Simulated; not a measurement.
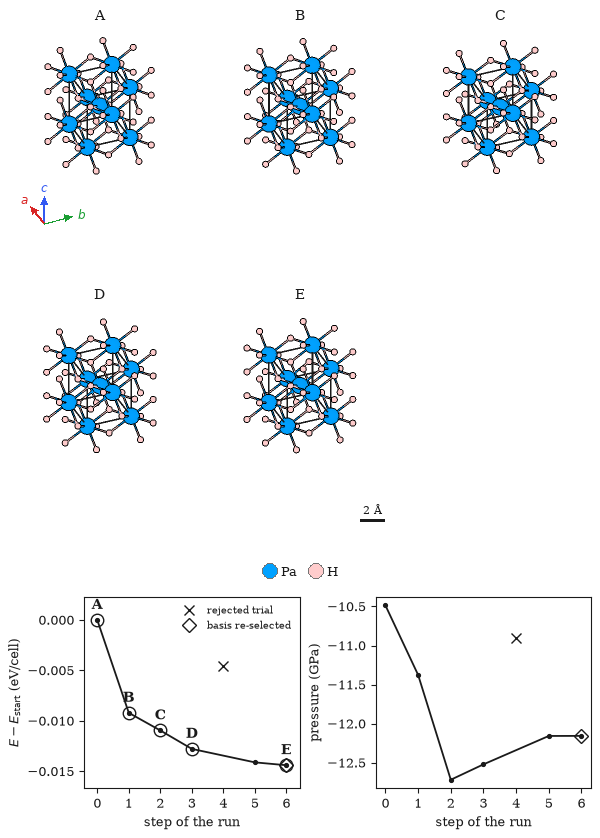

Frames of a relaxation of a crystal of PaH$_{2}$ (built on the ThH2 type) (coarse preliminary run), marked on the history of the run. A ball-and-stick model of the conventional cell (2 times the calculation's cell), seen from a free direction. Lengths and directions refer to the drawn axes.

Case: volume 13.208 Å^3/atom.

Theory: DFT PBEsol, scalar-relativistic, plane waves, PAW. (plane-wave cutoff 420 eV; k-point mesh 6 × 6 × 6; occupations gaussian; smearing width 0.05 eV; collinear spin; cell relaxed at fixed volume; force threshold 0.04 eV/Å; at most 40 steps)

What happens along the run?

Answer. After 4 accepted moves (6 points after the start) the energy has fallen by 14.4 meV per cell of the calculation. All forces vanish by symmetry, so only the cell relaxes. The pressure goes from −10.49 to −12.16 GPa. The line search rejected the trial step at point 4 of the run, counted from 0. At 1 point the geometry stayed and the basis and grid were re-selected for the new cell (energy shift of 0.3 meV per cell of the calculation at most each time). No atom moves by more than 0.005 Å relative to the cell. The drawn cell changes at constant volume: a = b 3.960 → 4.053 Å (+2.4 %), c 5.053 → 4.823 Å (−4.5 %). Among the contacts that change: H–Pa 2.349 → 2.358 Å. Among the angles between lasting bonds that change: Pa–H–Pa 114.9° → 118.5°. The space group stays I4/mmm (No. 139). Cost: 13 s on 4 threads of Arm Neoverse N1, with other jobs on the host, peak memory 0.37 GiB. Energy changes below include the shifts from bases selected anew. From step 0 to 1: energy −9.2 meV per cell of the calculation. From step 1 to 2: energy −1.7 meV per cell of the calculation. From step 2 to 3: energy −1.8 meV per cell of the calculation. From step 3 to 6: energy −1.6 meV per cell of the calculation.

| step | E − E(0), meV/atom | pressure, GPa | note |
| --- | --- | --- | --- |
| 0 | 0.00 | -10.49 |  |
| 1 | -3.07 | -11.38 |  |
| 2 | -3.65 | -12.72 |  |
| 3 | -4.26 | -12.52 |  |
| 4 | -1.52 | -10.90 | rejected |
| 5 | -4.70 | -12.16 |  |
| 6 | -4.80 | -12.16 | same geometry, new basis |
